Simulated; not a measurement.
# NaIrAu: what a guessed cell relaxes into

Aim: relax a trial structure of NaIrAu and see where it ends.

Program: an electronic-structure code. Level of theory: DFT PBE, scalar-relativistic, plane waves, PAW. These are calculated values, not measurements.

### Step 1. The system as given

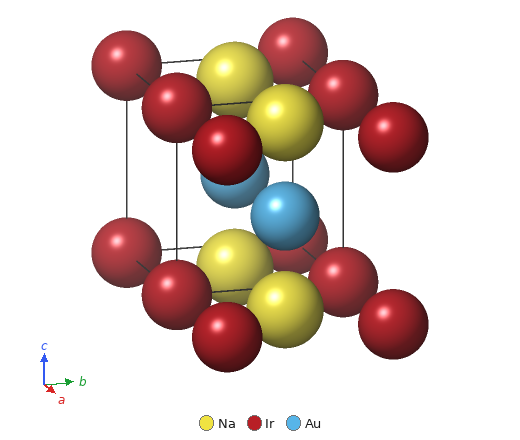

The starting structure, seen slightly off an axis (sodium yellow, iridium red, gold blue). 2×1×1 cells are drawn. Atoms on the faces are drawn again on the opposite ones.

Coordinates:

```
Na Ir Au
1.0
     3.80595    0.00000    0.00000
     0.00000    3.80595    0.00000
     0.00000    0.00000    4.24034
Na Ir Au
1 1 1
Direct
  0.50000 0.50000 0.00000
  0.00000 0.00000 0.00000
  0.50000 0.50000 0.50000
```

A structure generator made this guess: random cell by space group and Wyckoff sites (P4/mmm, No. 123). Its size is a rough estimate.

### Step 2. Probe: one point on a coarse mesh

input.yaml

```yaml
crystal:
  lattice:
    - [3.805949, 0.0, 0.0]
    - [0.0, 3.805949, 0.0]
    - [0.0, 0.0, 4.24034369]
  atoms:
    - { symbol: Na, position: [0.5, 0.5, 0.0] }
    - { symbol: Ir, position: [0.0, 0.0, 0.0] }
    - { symbol: Au, position: [0.5, 0.5, 0.5] }
basis:
  ecutwfc: 420
kpoints:
  mp_grid: { grid: [4, 4, 4] }
hamiltonian:
  xc: pbe
scf:
  occupations: { method: gaussian, width: 0.1 }
  lower_state_search: "off"
output:
  forces: true
  stress: true
  eigenvalues: true
```

Run with:

```bash
$ dft run input.yaml --threads 1 --pin off --max-ram 2048MiB --backend cpu --events-out ev --progress --plain --runs-dir out
```

The log of the run (excerpt; [...] marks lines left out):

```text
Warning: RAYON_NUM_THREADS=1 ignored (pool sized by the plan → 1); use --threads N
[...]
Pseudopotentials: kind: paw
Pseudopotential: Na, paw, valence charge 9, recommended cutoff 420 eV (normal), Na.paw
Pseudopotential: Ir, paw, valence charge 17, recommended cutoff 420 eV (normal), Ir.paw
Pseudopotential: Au, paw, valence charge 19, recommended cutoff 420 eV (normal), Au.paw
Functional definition: PBE
[...]
Crystal: 3 atoms, lattice volume = 61.422 Å³
Basis set: ecut = 420 eV, 1207 PW (Γ), exchange–correlation on 54×54×60 points (8 copies of the dense FFT grid, shifted against one another)
Bands: 27, of which v1, the nominal top of the filled ones, is band 23 counted from 1 (22 counted from 0)
Symmetry: 16 space group operations
Space group: P4/mmm (ITA 123), of the structure as read, at distance tolerance 3.9e-5 Å
k-points: 18 of 64
[...]
SCF iter   1: F=—  HF=-26564.089750 eV  |F-HF|=—  |Δ(HF+E_count)|=         —  Δρ=1.63e-2  dr2=1.53e-1  ethr=1.77e-3  ⟨swp⟩=5.3  Hψ=1698  notcnv=0
[...]
SCF iter   8: F=-26564.065554 eV  HF=-26564.065554 eV  |F-HF|=1.71e-8  |Δ(HF+E_count)|=   9.68e-8  Δρ=6.75e-6  dr2=3.67e-8  ethr=2.22e-10  ⟨swp⟩=5.9  Hψ=1746  notcnv=0
[...]
SCF converged after 8 iterations
Free energy (F): -26564.065554 eV
[...]
E sigma→0 (E₀):  -26564.056515 eV
Entropy (-TS):   -0.018079 eV (-6.026 meV/atom)
Fermi energy:    11.143661 eV
[...]
--- Forces (eV/Å), atoms counted from 1 ---
  atom   1  Na     0.00000000    -0.00000000    -0.00000000
  atom   2  Ir     0.00000000     0.00000000     0.00000000
  atom   3  Au     0.00000000    -0.00000000    -0.00000000
[...]
--- Stress (GPa, compression-positive) ---
       -6.854221      -0.000000      -0.000000
       -0.000000      -6.854221      -0.000000
       -0.000000      -0.000000      44.474353
  P = ⅓ Tr σ = 10.2553 GPa (102.553 kbar)
--- Band table (eV; the first three rows and the last of 18) ---
  k-point 0: bands = ["-93.2865", "-79.2297", "-45.0404", "-44.6879", "-44.6879", "-40.0083", "-36.1853", "-36.1853", "-36.1368", "-12.2245", "-11.8357", "-11.8357", "5.4641", "7.4230", "7.6499", "7.7443", "7.7443", "8.4450", "9.8936", "10.0851", "10.7678", "11.1049", "11.1049", [...]
[...]
```

Wall time 1.1 s (1 thread of Intel Xeon Platinum 8559C (Emerald Rapids), shared host); peak memory 0.38 GiB.

From the probe: pressure 10.3 GPa, largest force 0.00 eV/Å, gap on this mesh none (metal). A guess like this is first relaxed loosely on the coarse mesh.

### Step 3. Coarse relaxation

Edit input.yaml of step 2 so:

```diff
@@ -22 +22,6 @@
   eigenvalues: true
+relax:
+  adjacent_minimum: "off"
+  f_tol: 0.04
+  max_steps: 70
+  cell: { stress_tol: 0.4 }
```

Run with:

```bash
$ dft run input.yaml --threads 1 --pin off --max-ram 2048MiB --backend cpu --events-out ev --progress --plain --runs-dir out
```

The log of the run:

```text
Warning: RAYON_NUM_THREADS=1 ignored (pool sized by the plan → 1); use --threads N
Engine: dft, x86_64-unknown-linux-gnu
[... 5 set-up lines as earlier in the session ...]
  parameter kappa = 0.804
  parameter beta = 0.06672455060314922
  exchange = pbe_x(kappa = kappa, mu = beta*pi^2/3)
  correlation = pbe_c(beta = beta)
Crystal: 3 atoms, lattice volume = 61.422 Å³
Basis set: ecut = 420 eV, 1207 PW (Γ), exchange–correlation on 54×54×60 points (8 copies of the dense FFT grid, shifted against one another)
Bands: 27, of which v1, the nominal top of the filled ones, is band 23 counted from 1 (22 counted from 0)
[... 2 set-up lines as earlier in the session ...]
k-points: 18 of 64
Non-local potential: Na, projectors of the file, l = 0: 3, l = 1: 2, l = 2: 1
Non-local potential: Ir, projectors of the file, l = 0: 3, l = 1: 2, l = 2: 2, l = 3: 1
Non-local potential: Au, projectors of the file, l = 0: 3, l = 1: 2, l = 2: 2, l = 3: 1
PAW form: soft (Blöchl's): semilocal exchange-correlation on the pseudo side does not see the compensation charge
PAW one-centre angular grid: Na, 110 points (default); XC on 64 Gauss nodes
PAW one-centre angular grid: Ir, 590 points (default); XC on 64 Gauss nodes
PAW one-centre angular grid: Au, 590 points (default); XC on 64 Gauss nodes
Initial density: superposition of atomic densities (neutral atoms: chi_scale 0, normalization atom), corrected by the library's trained network
Initial wavefunctions: pseudopotential atomic-orbital guess
Functional: x = pbe(κ = 0.804, μ = 0.2195149727645171), c = pbe(β = 0.06672455060314922)
SCF iter   1: F=—  HF=-26564.089750 eV  |F-HF|=—  |Δ(HF+E_count)|=         —  Δρ=1.63e-2  dr2=1.53e-1  ethr=1.77e-3  ⟨swp⟩=5.3  Hψ=1698  notcnv=0
preconditioner: auto → Kerker (q_TF=auto, 2.590 Å⁻¹)  [metal: Δε(μ)=0.020 eV  Ē_g=10.794 eV  σ=0.100 eV  W_gap=0.11  n_scr=18 (ndim 8)  ℏωp=24.6 eV  f_vac=0.000  D(μ)=3.81/eV (n_scr^D=32)]
SCF iter   2: F=—  HF=-26564.073524 eV  |F-HF|=—  |Δ(HF+E_count)|=   1.62e-2  Δρ=8.89e-3  dr2=4.84e-2  ethr=3.40e-4  ⟨swp⟩=1.1  Hψ=631  notcnv=0
SCF iter   3: F=—  HF=-26564.066055 eV  |F-HF|=—  |Δ(HF+E_count)|=   7.47e-3  Δρ=1.17e-3  dr2=1.75e-3  ethr=1.08e-4  ⟨swp⟩=1.9  Hψ=516  notcnv=0
SCF iter   4: F=—  HF=-26564.065944 eV  |F-HF|=—  |Δ(HF+E_count)|=   1.11e-4  Δρ=4.87e-4  dr2=2.15e-4  ethr=3.89e-6  ⟨swp⟩=2.1  Hψ=621  notcnv=0
SCF iter   5: F=—  HF=-26564.065928 eV  |F-HF|=—  |Δ(HF+E_count)|=   1.61e-5  Δρ=1.72e-4  dr2=3.04e-5  ethr=4.78e-7  ⟨swp⟩=2.0  Hψ=661  notcnv=0
SCF iter   6: F=—  HF=-26564.065555 eV  |F-HF|=—  |Δ(HF+E_count)|=   3.74e-4  Δρ=7.04e-5  dr2=4.46e-6  ethr=6.76e-8  ⟨swp⟩=2.0  Hψ=767  notcnv=0
SCF iter   7: F=—  HF=-26564.065554 eV  |F-HF|=—  |Δ(HF+E_count)|=   2.29e-7  Δρ=2.58e-5  dr2=4.58e-7  ethr=9.92e-9  ⟨swp⟩=2.0  Hψ=701  notcnv=0
SCF iter   8: F=-26564.065554 eV  HF=-26564.065554 eV  |F-HF|=1.72e-8  |Δ(HF+E_count)|=   9.64e-8  Δρ=6.75e-6  dr2=3.67e-8  ethr=2.22e-10  ⟨swp⟩=5.9  Hψ=1737  notcnv=0
SCF 1 converged in 8 iterations: F = -26564.065554 eV  dr2 = 3.67e-8
relax step   1: F+E_penalty+E_count = -26564.06555422 eV  Δ(F+E_penalty+E_count) = +0.000e0 eV  max|allowed force component| = 5.282e-28 eV/Å  Δτ_max = 0.0000 Å  P = +10.255 GPa  Ω = 61.422 Å³  (8 SCF iters, dr2 threshold 1.00e-7 eV, accepted)
Crystal: 3 atoms, lattice volume = 62.788 Å³
Basis set: ecut = 420 eV, 1223 PW (Γ), exchange–correlation on 54×54×60 points (8 copies of the dense FFT grid, shifted against one another)
Initial density: handed on by an earlier stage of this run
Initial wavefunctions: those handed on with the density
iter 1 solved again at ethr=1.30e-5 eV; its pass at ethr=3.10e-3 eV (dr2=5.84e-3 eV) is discarded
SCF iter   1: F=—  HF=-26564.783763 eV  |F-HF|=—  |Δ(HF+E_count)|=         —  Δρ=3.72e-3  dr2=5.94e-3  ethr=1.30e-5  ⟨swp⟩=1.9  Hψ=2646  notcnv=0
preconditioner: auto → Kerker (q_TF=auto, 2.581 Å⁻¹)  [metal: Δε(μ)=0.019 eV  Ē_g=10.680 eV  σ=0.100 eV  W_gap=0.10  n_scr=18 (ndim 8)  ℏωp=24.4 eV  f_vac=0.000  D(μ)=4.76/eV (n_scr^D=56)]
SCF iter   2: F=—  HF=-26564.783070 eV  |F-HF|=—  |Δ(HF+E_count)|=   6.92e-4  Δρ=1.94e-3  dr2=1.75e-3  ethr=1.30e-5  ⟨swp⟩=1.1  Hψ=487  notcnv=0
SCF iter   3: F=—  HF=-26564.782829 eV  |F-HF|=—  |Δ(HF+E_count)|=   2.41e-4  Δρ=3.82e-4  dr2=1.44e-4  ethr=3.88e-6  ⟨swp⟩=1.9  Hψ=521  notcnv=0
SCF iter   4: F=—  HF=-26564.782388 eV  |F-HF|=—  |Δ(HF+E_count)|=   4.41e-4  Δρ=1.43e-4  dr2=1.57e-5  ethr=3.20e-7  ⟨swp⟩=2.0  Hψ=654  notcnv=0
SCF iter   5: F=—  HF=-26564.782385 eV  |F-HF|=—  |Δ(HF+E_count)|=   3.40e-6  Δρ=4.61e-5  dr2=1.60e-6  ethr=3.50e-8  ⟨swp⟩=2.0  Hψ=741  notcnv=0
SCF iter   6: F=-26564.782384 eV  HF=-26564.782384 eV  |F-HF|=8.85e-8  |Δ(HF+E_count)|=   2.97e-7  Δρ=1.74e-5  dr2=2.72e-7  ethr=6.67e-10  ⟨swp⟩=5.3  Hψ=1986  notcnv=0
SCF 2 converged in 6 iterations: F = -26564.782384 eV  dr2 = 2.72e-7
relax step   2: F+E_penalty+E_count = -26564.78238436 eV  Δ(F+E_penalty+E_count) = -7.168e-1 eV  max|allowed force component| = 6.048e-30 eV/Å  Δτ_max = 0.0000 Å  P = +5.541 GPa  Ω = 62.788 Å³  energy of the carried Pulay correction = -3.384e-4 eV  (6 SCF iters, dr2 threshold 3.00e-7 eV, accepted)
Crystal: 3 atoms, lattice volume = 63.182 Å³
Basis set: ecut = 420 eV, 1231 PW (Γ), exchange–correlation on 54×54×60 points (8 copies of the dense FFT grid, shifted against one another)
iter 1 solved again at ethr=3.75e-5 eV; its pass at ethr=3.10e-3 eV (dr2=1.69e-2 eV) is discarded
SCF iter   1: F=—  HF=-26565.230404 eV  |F-HF|=—  |Δ(HF+E_count)|=         —  Δρ=3.95e-3  dr2=1.73e-2  ethr=3.75e-5  ⟨swp⟩=1.4  Hψ=2538  notcnv=0
preconditioner: auto → Kerker (q_TF=auto, 2.578 Å⁻¹)  [metal: Δε(μ)=0.023 eV  Ē_g=10.613 eV  σ=0.100 eV  W_gap=0.13  n_scr=18 (ndim 8)  ℏωp=24.3 eV  f_vac=0.004  D(μ)=4.87/eV (n_scr^D=56)]
SCF iter   2: F=—  HF=-26565.228516 eV  |F-HF|=—  |Δ(HF+E_count)|=   1.89e-3  Δρ=2.20e-3  dr2=6.56e-3  ethr=3.75e-5  ⟨swp⟩=1.0  Hψ=486  notcnv=0
SCF iter   3: F=—  HF=-26565.227319 eV  |F-HF|=—  |Δ(HF+E_count)|=   1.20e-3  Δρ=4.37e-4  dr2=3.69e-4  ethr=1.46e-5  ⟨swp⟩=1.4  Hψ=504  notcnv=0
SCF iter   4: F=—  HF=-26565.227241 eV  |F-HF|=—  |Δ(HF+E_count)|=   7.73e-5  Δρ=1.66e-4  dr2=2.80e-5  ethr=8.21e-7  ⟨swp⟩=2.1  Hψ=590  notcnv=0
SCF iter   5: F=—  HF=-26565.226813 eV  |F-HF|=—  |Δ(HF+E_count)|=   4.28e-4  Δρ=7.33e-5  dr2=4.13e-6  ethr=6.22e-8  ⟨swp⟩=2.2  Hψ=758  notcnv=0
SCF iter   6: F=—  HF=-26565.226812 eV  |F-HF|=—  |Δ(HF+E_count)|=   7.71e-7  Δρ=2.55e-5  dr2=7.92e-7  ethr=9.18e-9  ⟨swp⟩=2.0  Hψ=612  notcnv=0
SCF iter   7: F=-26565.226812 eV  HF=-26565.226812 eV  |F-HF|=4.97e-8  |Δ(HF+E_count)|=   1.11e-7  Δρ=1.20e-5  dr2=1.17e-7  ethr=6.67e-10  ⟨swp⟩=5.1  Hψ=1919  notcnv=0
SCF 3 converged in 7 iterations: F = -26565.226812 eV  dr2 = 1.17e-7
relax step   3: F+E_penalty+E_count = -26565.22681220 eV  Δ(F+E_penalty+E_count) = -4.444e-1 eV  max|allowed force component| = 2.971e-29 eV/Å  Δτ_max = 0.0000 Å  P = +3.047 GPa  Ω = 63.182 Å³  energy of the carried Pulay correction = -4.523e-4 eV  (7 SCF iters, dr2 threshold 3.00e-7 eV, accepted)
[... 12 lines left out ...]
relax step   4: F+E_penalty+E_count = -26565.43309851 eV  Δ(F+E_penalty+E_count) = -2.063e-1 eV  max|allowed force component| = 3.155e-30 eV/Å  Δτ_max = 0.0000 Å  P = +1.829 GPa  Ω = 63.269 Å³  energy of the carried Pulay correction = -4.971e-4 eV  (7 SCF iters, dr2 threshold 3.00e-7 eV, accepted)
[... 11 lines left out ...]
relax step   5: F+E_penalty+E_count = -26565.46919670 eV  Δ(F+E_penalty+E_count) = -3.610e-2 eV  max|allowed force component| = 4.207e-30 eV/Å  Δτ_max = 0.0000 Å  P = -0.377 GPa  Ω = 65.502 Å³  energy of the carried Pulay correction = -1.013e-3 eV  (6 SCF iters, dr2 threshold 3.00e-7 eV, accepted)
[... 10 lines left out ...]
relax step   6: F+E_penalty+E_count = -26565.46988593 eV  Δ(F+E_penalty+E_count) = -6.892e-4 eV  max|allowed force component| = 5.364e-29 eV/Å  Δτ_max = 0.0000 Å  P = -0.006 GPa  Ω = 65.021 Å³  energy of the carried Pulay correction = -9.062e-4 eV  (6 SCF iters, dr2 threshold 3.00e-7 eV, accepted)
[... 11 lines left out ...]
relax step   7: F+E_penalty+E_count = -26565.49299303 eV  Δ(F+E_penalty+E_count) = -2.311e-2 eV  max|allowed force component| = 3.708e-29 eV/Å  Δτ_max = 0.0000 Å  P = +0.696 GPa  Ω = 65.021 Å³  stress off target by 1.93e0 GPa  SCF on the basis re-selected at this cell (its energy is not comparable with the rows above)  (6 SCF iters)
[... 11 lines left out ...]
relax step   8: F+E_penalty+E_count = -26565.49824795 eV  Δ(F+E_penalty+E_count) = -5.255e-3 eV  max|allowed force component| = 1.683e-29 eV/Å  Δτ_max = 0.0000 Å  P = +0.228 GPa  Ω = 65.773 Å³  energy of the carried Pulay correction = -1.638e-4 eV  (5 SCF iters, dr2 threshold 3.00e-7 eV, accepted)
[... 10 lines left out ...]
relax step   9: F+E_penalty+E_count = -26565.49888371 eV  Δ(F+E_penalty+E_count) = -6.358e-4 eV  max|allowed force component| = 9.401e-30 eV/Å  Δτ_max = 0.0000 Å  P = +0.017 GPa  Ω = 66.142 Å³  energy of the carried Pulay correction = -2.501e-4 eV  (5 SCF iters, dr2 threshold 3.00e-7 eV, accepted)
iter 1 solved again at ethr=5.28e-8 eV; its pass at ethr=3.10e-3 eV (dr2=2.38e-5 eV) is discarded
SCF iter   1: F=—  HF=-26565.498602 eV  |F-HF|=—  |Δ(HF+E_count)|=         —  Δρ=3.11e-4  dr2=1.55e-6  ethr=5.28e-8  ⟨swp⟩=3.0  Hψ=2969  notcnv=0
preconditioner: auto → LDOS  [metal: Δε(μ)=0.018 eV  Ē_g=10.386 eV  σ=0.100 eV  W_gap=0.10  n_scr=20 (ndim 8)  ℏωp=23.7 eV  f_vac=0.012  D(μ)=7.08/eV (n_scr^D=98)  β→1.0]
SCF iter   2: F=—  HF=-26565.499089 eV  |F-HF|=—  |Δ(HF+E_count)|=   4.87e-4  Δρ=1.31e-5  dr2=1.05e-7  ethr=3.44e-9  ⟨swp⟩=2.0  Hψ=793  notcnv=0
SCF iter   3: F=—  HF=-26565.499089 eV  |F-HF|=—  |Δ(HF+E_count)|=   2.06e-8  Δρ=3.28e-6  dr2=6.65e-9  ethr=2.34e-10  ⟨swp⟩=2.2  Hψ=733  notcnv=0
SCF iter   4: F=—  HF=-26565.499089 eV  |F-HF|=—  |Δ(HF+E_count)|=   3.06e-9  Δρ=1.95e-6  dr2=2.97e-9  ethr=4.27e-12  ⟨swp⟩=4.7  Hψ=1846  notcnv=0
SCF iter   5: F=-26565.499089 eV  HF=-26565.499089 eV  |F-HF|=2.07e-10  |Δ(HF+E_count)|=  4.62e-10  Δρ=5.93e-7  dr2=2.85e-10  ethr=4.27e-12  ⟨swp⟩=4.0  Hψ=1555  notcnv=0
SCF 10 converged in 5 iterations: F = -26565.499089 eV  dr2 = 2.85e-10
relax step  10: F+E_penalty+E_count = -26565.49908899 eV  Δ(F+E_penalty+E_count) = -2.053e-4 eV  max|allowed force component| = 3.037e-29 eV/Å  Δτ_max = 0.0000 Å  P = +0.007 GPa  Ω = 66.142 Å³  stress off target by 5.51e-2 GPa  SCF on the basis re-selected at this cell (its energy is not comparable with the rows above)  (5 SCF iters)
basis re-selected at this cell: Δ(F+E_penalty+E_count) = -2.053e-4 eV, ΔP = -0.010 GPa vs the last step (what re-selecting the basis moved, of the pressure what is left beyond the Pulay correction that the steps carried, after the strain that the cell walked since its last selection, with what the two solves' SCF thresholds leave and, on support functions, any second-order correction that the steps lacked; it is no measure of the basis error at this ecutwfc). This SCF's stress stands 5.51e-2 GPa from its target on what of the cell is left free (relax.cell.stress_tol is 4.00e-1 GPa) and its largest allowed force component is 3.04e-29 eV/Å (relax.f_tol is 4.00e-2 eV/Å): within both
SCF converged after 5 iterations
Free energy (F): -26565.499089 eV
Harris-Foulkes:  -26565.499089 eV  (|F-HF|=2.07e-10)
Internal energy: -26565.463668 eV  (E = F + TS)
E sigma→0 (E₀):  -26565.481378 eV
Entropy (-TS):   -0.035421 eV (-11.807 meV/atom)
Fermi energy:    9.800438 eV
--- Per-component energies (eV) ---
  E_band       = -836.611840
  E_kinetic    = 1351.110867
  E_local      = -5492.080583  (includes V_loc(G=0)·N_el)
  E_nonlocal   = 268.562322
  E_hartree    = 2145.314486
  E_xc         = -529.901056
  E_vxc        = -618.164839  (∫ρ·V_xc dr)
  E_paw        = -19195.717390  (= ΣΔE_a)
  E_vpaw       = -636.670127  (= ΣTr[D̂ρ^β])
  E_aug_tail   = 0.001447  (compensation charges beyond the density's cutoff)
  E_ewald      = -5112.753761
  E_smearing   = -0.035421  (= −TS)
  E_closure    = -0.000000  (closes the sum)
  Σ components = -26565.499089   (vs F -26565.499089, Δ=0.00e0)
--- Forces (eV/Å), atoms counted from 1 ---
  atom   1  Na     0.00000000     0.00000000     0.00000000
  atom   2  Ir    -0.00000000     0.00000000     0.00000000
  atom   3  Au    -0.00000000    -0.00000000     0.00000000
  max |Σ_I F_I| component: 3.19e-29 eV/Å
--- Stress (GPa, compression-positive) ---
       -0.016971      -0.000000      -0.000000
       -0.000000      -0.016971       0.000000
       -0.000000       0.000000       0.055140
  P = ⅓ Tr σ = 0.0071 GPa (0.071 kbar)
--- Band table (eV; the first three rows and the last of 18) ---
  k-point 0: bands = ["-94.1254", "-80.4648", "-45.7031", "-45.5460", "-45.5460", "-40.6005", "-37.4397", "-37.4397", "-37.3764", "-12.5782", "-12.5534", "-12.5534", "4.5929", "6.6579", "6.8039", "7.2995", "7.2995", "7.8300", "8.1192", "8.5215", "9.4400", "9.7917", "9.7917", "11.6180", "12.1068", "17.2717", "17.2717"]
  k-point 1: bands = ["-94.1254", "-80.4648", "-45.7036", "-45.5460", "-45.5460", "-40.5994", "-37.4397", "-37.4397", "-37.3764", "-12.5893", "-12.5537", "-12.5537", "5.0235", "6.7055", "6.8665", "7.3565", "7.3565", "7.8439", "8.0051", "8.0354", "9.4202", "9.6503", "9.6503", "9.7233", "15.1268", "17.9393", "17.9393"]
  k-point 2: bands = ["-94.1254", "-80.4648", "-45.7041", "-45.5460", "-45.5460", "-40.5984", "-37.4398", "-37.4398", "-37.3765", "-12.6004", "-12.5540", "-12.5540", "6.0654", "6.2959", "6.9390", "7.1060", "7.4189", "7.4189", "7.8582", "7.9417", "9.2841", "9.4000", "9.5083", "9.5083", "18.5848", "19.1686", "19.6078"]
  k-point 17: bands = ["-94.1252", "-80.4642", "-45.7033", "-45.5515", "-45.5515", "-40.5961", "-37.4546", "-37.4546", "-37.3742", "-12.5925", "-12.5835", "-12.5835", "6.9432", "6.9432", "6.9798", "7.2900", "8.1547", "8.2007", "8.5690", "8.5690", "9.6711", "10.2188", "11.3404", "11.6638", "13.8468", "13.8468", "14.8818"]
--- Relaxed structure (8 steps of the walk, 8 accepted, 2 SCFs on fresh bases) ---
  F+E_penalty+E_count = -26565.49908899 eV   max|allowed force component| = 3.037e-29 eV/Å   (the final SCF, on the basis selected at the relaxed cell)
  cell:  # Å, volume = 66.1425 Å³
    - [3.603323123832285, -2.0058226338725794e-33, -3.10075552004277e-32]
    - [-2.0058226338725794e-33, 3.603323123832285, 1.072868372618387e-32]
    - [-3.496059422737716e-32, 1.1953209656863364e-32, 5.094178328527218]
  atoms:
    - { symbol: Na, position: [0.5, 0.5, -2.840178140282936e-35] }
    - { symbol: Ir, position: [-1.9140080065013405e-34, 2.3489611577700516e-34, 5.485195679567738e-35] }
    - { symbol: Au, position: [0.5, 0.5, 0.5] }
```

Wall time 12 s (1 thread of Intel Xeon Platinum 8559C (Emerald Rapids), shared host); peak memory 0.39 GiB.

Step by step:

```
step  energy from step 1 (eV/cell)  largest force component (eV/Å)  pressure (GPa)  volume (Å³)
   1                        0.0000                          0.0000           10.26        61.42
   2                       -0.7168                          0.0000            5.54        62.79
   3                       -1.1613                          0.0000            3.05        63.18
   4                       -1.3675                          0.0000            1.83        63.27
   5                       -1.4036                          0.0000           -0.38        65.50
   6                       -1.4043                          0.0000           -0.01        65.02
   7                       -1.4274                          0.0000            0.70        65.02
   8                       -1.4327                          0.0000            0.23        65.77
   9                       -1.4333                          0.0000            0.02        66.14
  10                       -1.4335                          0.0000            0.01        66.14
```

Step 1 is the start. Steps 7, 10 each repeat the geometry before them on a plane-wave basis chosen anew, so the energy can jump there without any move.

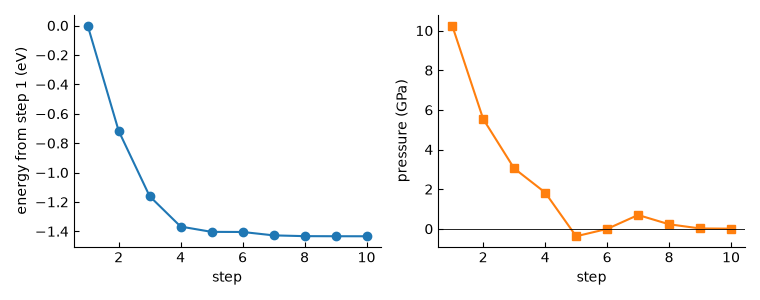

Energy and pressure along the relaxation.

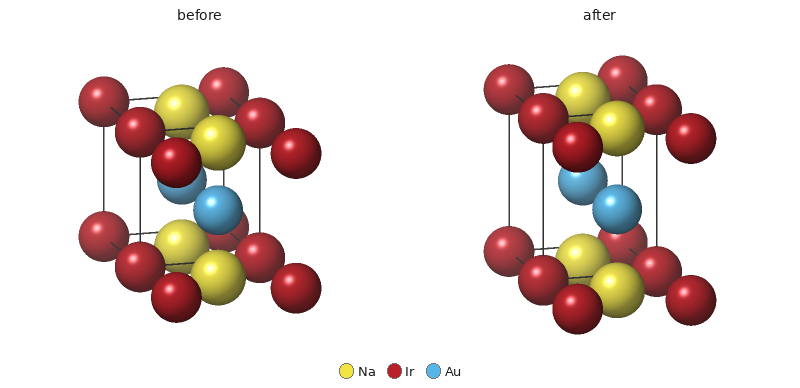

The structure before (left) and after (right) the relaxation, drawn at the same scale.

|  | before | after | change |
| --- | --- | --- | --- |
| a (Å) | 3.806 | 3.603 | -5.3 % |
| b (Å) | 3.806 | 3.603 | -5.3 % |
| c (Å) | 4.240 | 5.094 | +20.1 % |
| volume (Å³/atom) | 20.47 | 22.05 | +7.7 % |
| shortest distance (Å) | 2.120 | 2.547 | +20.1 % |
| space group (0.01 Å) | P4/mmm | P4/mmm | same |

The run keeps the 16 symmetry operations of the start, so it could not have lowered the symmetry.

(Part 1 of 2 ends here.)
